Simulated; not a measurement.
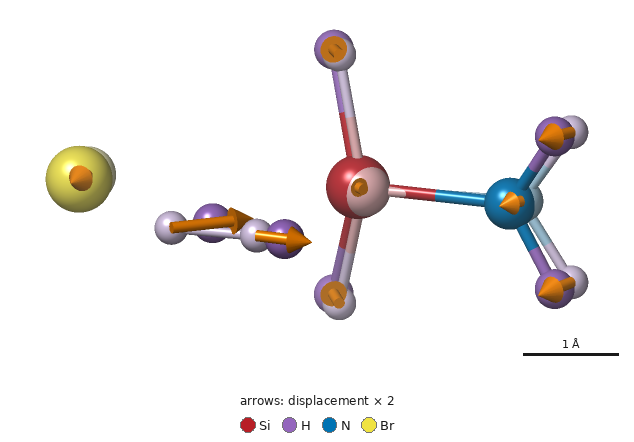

A constrained relaxation of SiNH₆Br. The starting structure is drawn faded, the final one solid; orange arrows show the displacements, 2 times their true length. The two geometries are superimposed by the best rigid fit.

The picture is a ball-and-stick view, seen at a tilt.

The reaction that was planned forms Si1–Br7, H2–H6 and breaks Si1–H2, H6–Br7 (atoms numbered from 1 in input order).

Level of theory: RKS PBE0-D4/def2-SVP.

Input file:
```yaml
crystal:
  periodic: [false, false, false]
  atoms:
    - {symbol: Si, position_ang: [-0.349700, -0.128000, 0.069800]}
    - {symbol: H, position_ang: [1.588800, 0.073700, 0.448100]}
    - {symbol: H, position_ang: [-0.288500, -1.499700, -0.371400]}
    - {symbol: H, position_ang: [-0.803400, 0.738400, 1.130300]}
    - {symbol: N, position_ang: [-0.787100, 0.720100, -1.347700]}
    - {symbol: H, position_ang: [1.776100, -0.409200, 1.231300]}
    - {symbol: Br, position_ang: [0.567200, -1.542300, 2.489000]}
    - {symbol: H, position_ang: [-1.003100, 1.702900, -1.372000]}
    - {symbol: H, position_ang: [-0.700400, 0.344300, -2.277500]}
basis:
  gaussian: {orbitals: def2-SVP}
hamiltonian: {xc: pbe0, dispersion: d4}
relax: {f_tol: 0.04, max_steps: 150, escape_saddle: false, constraints: [{distance: [0, 6]}, {distance: [1, 5]}, {distance: [0, 1]}, {distance: [5, 6]}]}
```

Run as
```bash
dft run in.yaml --threads 4 --pin off --events-out ev --progress --plain --max-ram 9574MiB
```

Which element moves most?

Hydrogen: up to 0.47 Å, against 0.19 Å for bromine.

What happened in the run?

The largest move after the best rigid fit is that of H6, 0.47 Å. Largest moves by element: H 0.47 Å, Br 0.19 Å, N 0.15 Å, Si 0.10 Å. Among the contacts that change: Si1–H6 2.439 → 1.993 Å, Si1–H3 1.442 → 1.471 Å, N5–H8 1.007 → 1.015 Å, Si1–N5 1.709 → 1.703 Å. Among the angles between lasting bonds that change: H3–Si1–H4 144.0° → 133.1°, H3–Si1–N5 103.2° → 106.6°. After 6 geometry steps the energy has fallen by 37.8 kJ/mol. Largest force component left free by the constraints: 0.83 eV/Å at the start, 0.014 eV/Å at the end.

Run time: the PBE0-D4/def2-SVP run behind this (9 atoms in its input) took 25 s of wall time on 4 threads of Intel Xeon at 2.5 GHz. The host was shared, and the program was a development build.
